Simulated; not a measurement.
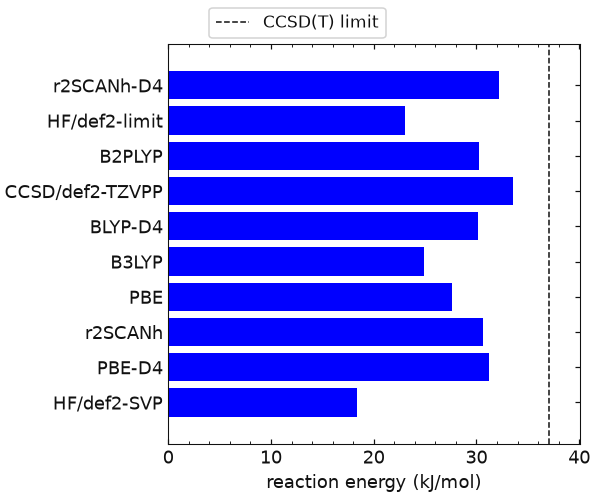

Electronic reaction energy of C₃H₈S₂ (SCCCS) + NH₃ (N) → C₂H₇NS (NCCS) + CH₄S (CS) (SMILES in brackets) at several levels (functionals in def2-TZVPP unless a basis is named), isolated molecules at PBE0-D4 triple-zeta geometries, minima by their frequencies, no zero-point or thermal terms. The line is frozen-core CCSD(T) at the basis limit (MP2 extrapolated from triple and quadruple zeta, plus CCSD(T) less MP2 in a smaller set). B2PLYP holds a correlation term that converges slowly with the basis, so part of the distance to the limit is basis error. No dispersion term is added to B2PLYP, B3LYP, PBE and r2SCANh. The distance of CCSD/def2-TZVPP and HF/def2-SVP to the limit includes basis error.

Question: Which level comes closest to the line (CCSD(T) limit), and which misses most?

Answer: Closest CCSD/def2-TZVPP (33.5 kJ/mol), against 37.1 kJ/mol; farthest HF/def2-SVP (18.4 kJ/mol).

Question: Give the values.

Answer:
```csv
level,kJ/mol,less CCSD(T) limit
r2SCANh-D4,32.2,−4.9
HF/def2-limit,23.0,−14.1
B2PLYP,30.2,−6.9
CCSD/def2-TZVPP,33.5,−3.5
BLYP-D4,30.2,−6.9
B3LYP,24.9,−12.1
PBE,27.6,−9.5
r2SCANh,30.7,−6.4
PBE-D4,31.2,−5.8
HF/def2-SVP,18.4,−18.7
CCSD(T) limit,37.1,0.0
```

Caveats: one conformer of each flexible molecule.
